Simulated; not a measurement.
## Electronic structure of CH4AlBO (SMILES [CH3][Al]1[BH][O]1) in real space

Input

```
crystal:
  periodic: [false, false, false]
  atoms:
    - {symbol: C, position_ang: [-0.851549, 1.280052, -0.430709]}
    - {symbol: Al, position_ang: [-0.025327, -0.472062, -0.276855]}
    - {symbol: B, position_ang: [1.119021, -1.965061, 0.388352]}
    - {symbol: O, position_ang: [1.186756, -0.803407, 1.033534]}
    - {symbol: H, position_ang: [-1.558424, 1.348049, -1.259097]}
    - {symbol: H, position_ang: [-1.381543, 1.520569, 0.496055]}
    - {symbol: H, position_ang: [-0.078287, 2.041239, -0.573149]}
    - {symbol: H, position_ang: [1.681352, -3.006477, 0.565970]}
basis:
  gaussian: {orbitals: def2-TZVPP}
hamiltonian: {xc: pbe0, dispersion: d4}
output: {orbitals: {seedname: orbitals}}
```

Run with:

```sh
dft run in.yaml --threads 2 --pin off --events-out ev --progress --plain --max-ram 4352MiB
```

Geometry: PBE0-D4/def2-TZVP.

These are results of RKS PBE0-D4/def2-TZVPP, not measurements.

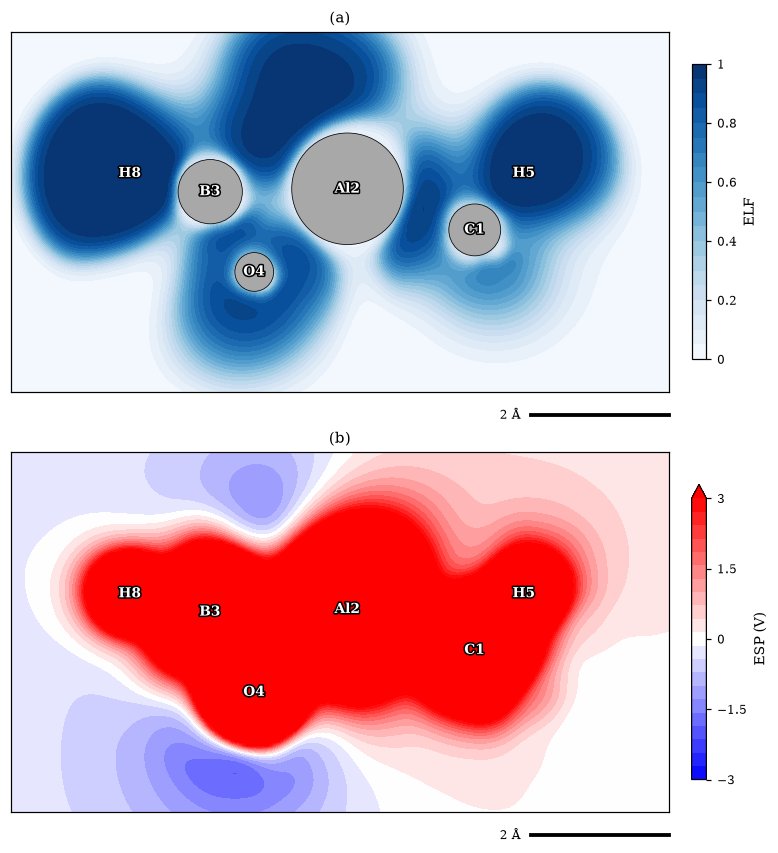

Figure 1. (a) electron localisation function; (b) molecular electrostatic potential on the plane of atoms B3, Al2 and O4. Grey discs cover the atomic cores in the ELF map.

Describe what can be read from this map.

Answer.
- The plane passes through C, Al, B, O and H nuclei.
- B–O (1.33 Å): the ELF peaks at about 0.85 between the atoms; a polar covalent bond.
- Al–O (1.82 Å): the ELF peaks at about 0.85 in the valence shell of O, 0.6 Å from its nucleus, and is about 0.45 at the midpoint.
- C–Al (1.94 Å): the ELF peaks at about 0.95 between the atoms: a polar covalent bond.
- Al–B (2.00 Å): the ELF peaks at about 0.55 in the valence shell of B, 0.8 Å from its nucleus, and is about 0.45 at the midpoint.
- C–H (1.09 Å): the ELF climbs to about 1 towards the hydrogen, as it does in any bond to H (a covalent bond by its length).
- The ELF also peaks beside O4, away from the bonds: lone-pair regions.
- In this plane, outside the dense part of the molecule, the potential is most negative (−1.9 V) near O4.

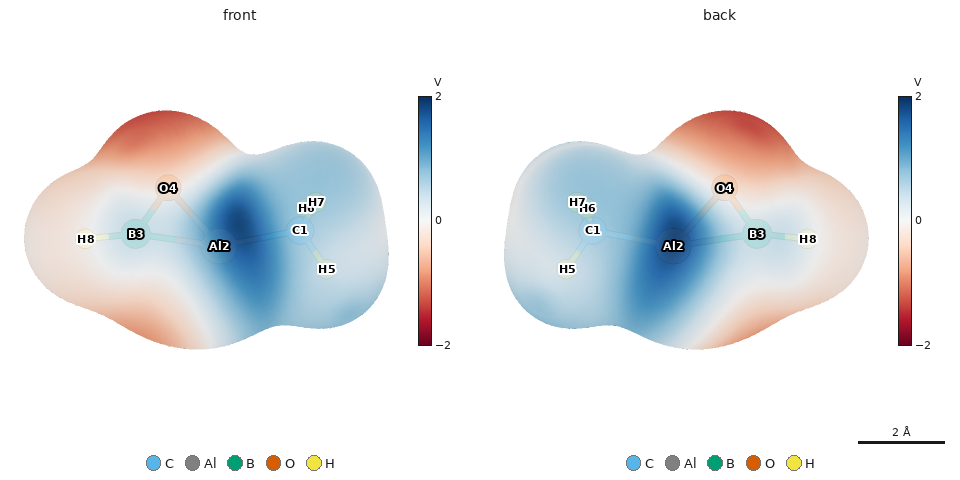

Figure 2. The molecular electrostatic potential painted on the density surface at 0.001 e/bohr³, seen from the front and from behind; red is negative and blue positive.

Where is the surface potential most negative and most positive?

Answer. The most negative region (about −1.3 V) lies over O4, the most positive (about +1.8 V) over Al2. O4 is a likely acceptor of a hydrogen bond.

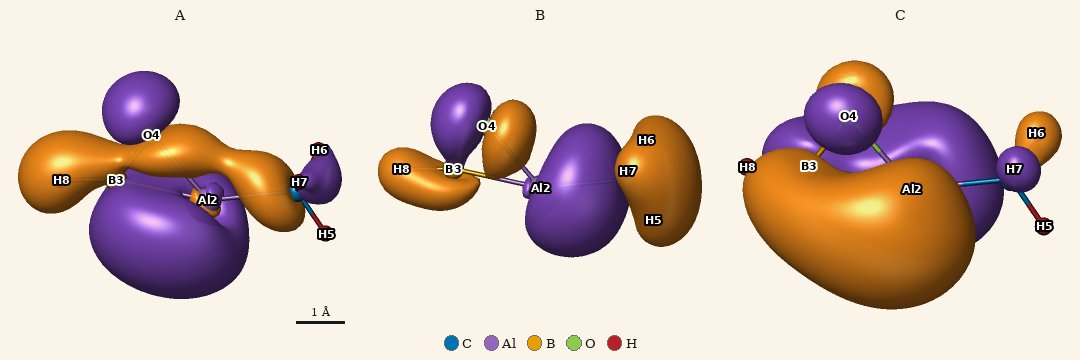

Figure 3. Three frontier orbitals at ±0.08 Å⁻³ᐟ² (orange and purple are the two phases), in no order.

Order the three orbitals by energy and name them.

Answer. B is the HOMO−1 (−9.25 eV). It lies mainly on C1 (about 45 %), Al2 (about 25 %) and O4 (about 15 %). A is the HOMO (−5.88 eV). By Hirshfeld shares it lies mainly on Al2 (about 40 %), B3 (about 30 %), O4 (about 20 %) and H8 (about 5 %). C is the LUMO (−1.26 eV). Its weight (Hirshfeld) is mainly on Al2 (about 55 %), B3 (about 20 %) and O4 (about 15 %).

What is the HOMO–LUMO gap?

Answer. 4.62 eV between the orbital energies.

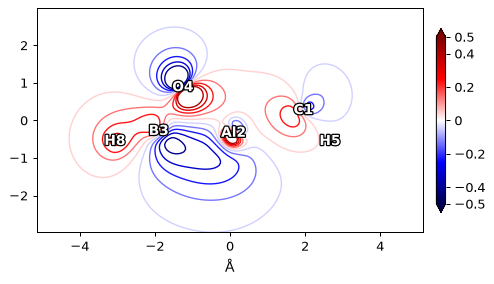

Figure 4. The HOMO on the plane of atoms O4, B3 and H8 (values in Å⁻³ᐟ²; the overall sign is arbitrary).

What is the character of this orbital?

Answer. It lies mainly on Al2 (about 40 %), B3 (about 30 %), O4 (about 20 %) and H8 (about 5 %). Its energy is −5.88 eV.

Cost: the PBE0-D4/def2-TZVPP single point behind this (8 atoms in its input) took 2.8 s on 2 threads of Arm Neoverse V1. The host was shared with other jobs. The program was a development build.
